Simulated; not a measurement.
# States layer by layer in Te/Pt(100)

The density of states of Te/Pt(100), projected onto the atoms of each layer (PBE, 6 × 6 k-points in the plane). Symbols along the top name the layers, the dashed line is the Fermi level. The brightest or darkest 1 % of values share one colour.

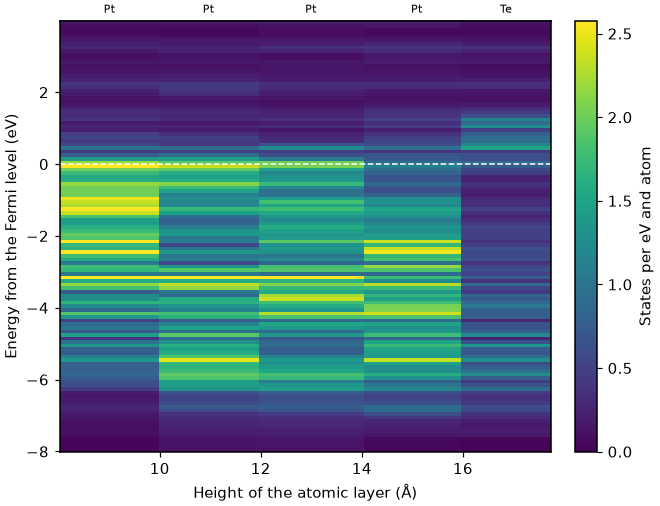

Within 1 eV of the Fermi level the Pt layer at 9.0 Å has the most states, 1.41 per eV and atom, and the Te layer at 16.9 Å the fewest, 0.59. There is one Te atom to 15.4 Å² of surface. Te sits on the upper face alone, in hollows; whether it would rather sit elsewhere isn't told here. The lower face is bare. Spin–orbit coupling is left out.

Values given without a source come from calculations.

The run (relaxation of atoms and DOS, PBE, TePt8, 18 atoms, k-mesh 6×6×1, cutoff 420 eV) took 4.6 min on 4 threads of Arm Neoverse V1, shared host.
